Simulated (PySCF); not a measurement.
C4H10S2: NMR shielding calculation

C4H10S2 (methyl propyl disulfide), SMILES CCCSSC, computed with GIAO KT3/pcSseg-1 NMR shielding, non-relativistic, gas phase (PySCF 2.14.0).

The geometry comes from this level: GFN2-xTB, MD frame at 6225 fs, 150 K. Figures and captions count atoms from 1; the log counts them from 0 in places.

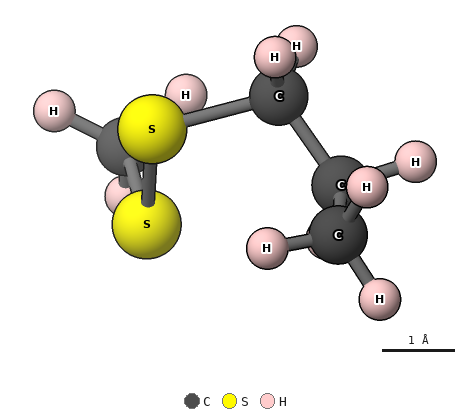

The structure (ball-and-stick view, seen at a tilt).

**Input file**
```
{"job": {"kind": "nmr", "xc": "KT3", "basis": "pcSseg-1", "pop": false}, "charge": 0, "multiplicity": 1}
C     -2.479440     2.301308     1.873804
C     -2.999280     0.929375     1.432935
C     -2.514424    -0.209603     2.321489
S     -0.801432    -0.733044     1.826195
S     -0.728703    -0.975274    -0.207080
C     -1.066322    -2.809539    -0.447413
H     -2.866482     2.527542     2.863272
H     -2.790924     3.093722     1.216327
H     -1.441940     2.261354     1.946522
H     -2.798082     0.785689     0.340834
H     -4.110147     0.934259     1.496218
H     -2.402384     0.059571     3.355913
H     -3.112281    -1.142398     2.242604
H     -0.236166    -3.403480     0.009661
H     -1.064500    -2.911199    -1.501299
H     -2.052656    -2.996708     0.030036
```

The first line tells a small driver script what to run in PySCF; the rest is the geometry in Å.

Machine: 1 CPU thread, shared host.

Launched with:
```bash
OMP_NUM_THREADS=1 python <driver script> task.json out
```

**What the program printed**
```
coarse grid: 13792 points
cycle   1  E = -962.8834104317  dE =  2.244e-01  |g| = 4.826e-01  |ddm| = 3.544e+00
cycle   2  E = -962.8265779268  dE =  5.683e-02  |g| = 6.634e-01  |ddm| = 1.179e+00
cycle   3  E = -962.9472985273  dE = -1.207e-01  |g| = 9.279e-02  |ddm| = 6.959e-01
cycle   4  E = -962.9493092130  dE = -2.011e-03  |g| = 3.422e-02  |ddm| = 1.712e-01
cycle   5  E = -962.9496390083  dE = -3.298e-04  |g| = 8.581e-03  |ddm| = 5.086e-02
cycle   6  E = -962.9496560547  dE = -1.705e-05  |g| = 3.653e-03  |ddm| = 1.445e-02
cycle   7  E = -962.9496598887  dE = -3.834e-06  |g| = 8.589e-04  |ddm| = 5.713e-03
final grid: 122048 points
cycle   8  E = -963.0008925351  dE = -2.024e-04  |g| = 8.751e-03  |ddm| = 3.483e-02
cycle   9  E = -963.0008877705  dE =  4.765e-06  |g| = 6.562e-03  |ddm| = 9.214e-03
cycle  10  E = -963.0008934925  dE = -5.722e-06  |g| = 3.980e-03  |ddm| = 1.005e-02
cycle  11  E = -963.0008979708  dE = -4.478e-06  |g| = 4.266e-04  |ddm| = 4.663e-03
cycle  12  E = -963.0008980287  dE = -5.788e-08  |g| = 4.863e-05  |ddm| = 6.969e-04
cycle  13  E = -963.0008980289  dE = -2.419e-10  |g| = 3.409e-05  |ddm| = 9.280e-05
cycle  14  E = -963.0008980293  dE = -3.174e-10  |g| = 9.653e-06  |ddm| = 5.521e-05
```

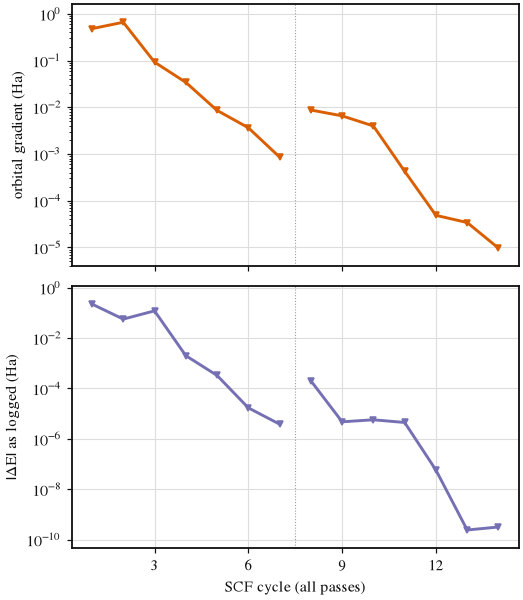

Convergence of the self-consistent field: orbital gradient and size of the energy change against the SCF cycle. The dotted line marks the change from a coarse to the final integration grid. The first 7 cycles use a coarse grid, the final grid takes over at cycle 8, and the field converges after 14 cycles in all.

```
converged SCF energy = -963.0008980293

GIAO shielding tensors (ppm)
atom      isotropic    diamagn.    paramagn.     s11        s22        s33       span
  0 C      173.534     245.590     -72.056    154.513    175.969    190.120     35.608
  1 C      159.991     243.537     -83.546    151.133    154.725    174.115     22.983
  2 C      142.559     258.504    -115.945    125.161    147.617    154.898     29.737
  3 S      392.167    1061.741    -669.574    182.350    408.192    585.957    403.607
  4 S      462.707    1061.058    -598.352    260.094    468.258    659.769    399.676
  5 C      150.916     254.061    -103.145    123.456    148.435    180.857     57.401
  6 H       31.251      26.775       4.476     26.902     28.854     37.996     11.094
  7 H       31.182      28.723       2.459     26.528     28.421     38.597     12.069
  8 H       31.485      33.664      -2.179     26.279     32.472     35.706      9.427
  9 H       28.792      31.317      -2.525     23.496     29.358     33.523     10.026
 10 H       29.637      26.051       3.587     24.432     28.090     36.390     11.958
 11 H       30.220      32.948      -2.728     25.827     28.564     36.270     10.443
 12 H       27.930      31.579      -3.649     21.388     28.253     34.149     12.761
 13 H       28.517      30.192      -1.674     24.229     26.627     34.697     10.469
 14 H       30.313      31.716      -1.404     25.141     27.207     38.590     13.449
 15 H       28.547      30.080      -1.533     23.078     28.178     34.384     11.306
```

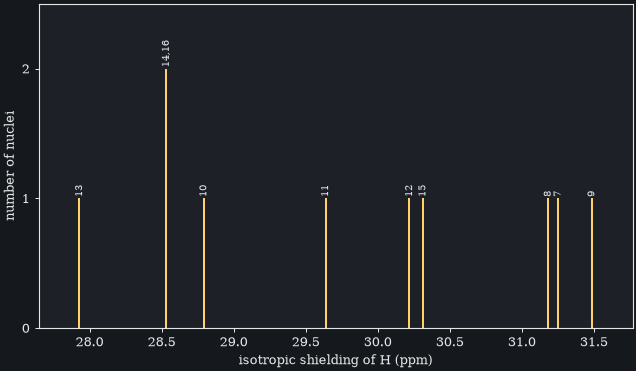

Isotropic shieldings of the hydrogen nuclei in this fixed geometry, labelled by atom number; shielding grows to the right, so chemical shift grows to the left. The least shielded is H13 (27.9 ppm), the most shielded H9 (31.5 ppm).

**Results in brief**

- outcome: converged
- total energy: −963.000898 hartree
- HOMO: −5.57 eV
- LUMO: −1.28 eV
- dipole moment: 1.98 D
- isotropic shielding, C: 142.6 to 173.5 ppm
- isotropic shielding, S: 392.2 to 462.7 ppm
- isotropic shielding, H: 27.9 to 31.5 ppm
- wall time: 25 s
- peak memory: 0.65 GiB

Hardware: one thread of AMD EPYC 7B13. The machine was shared with other jobs.
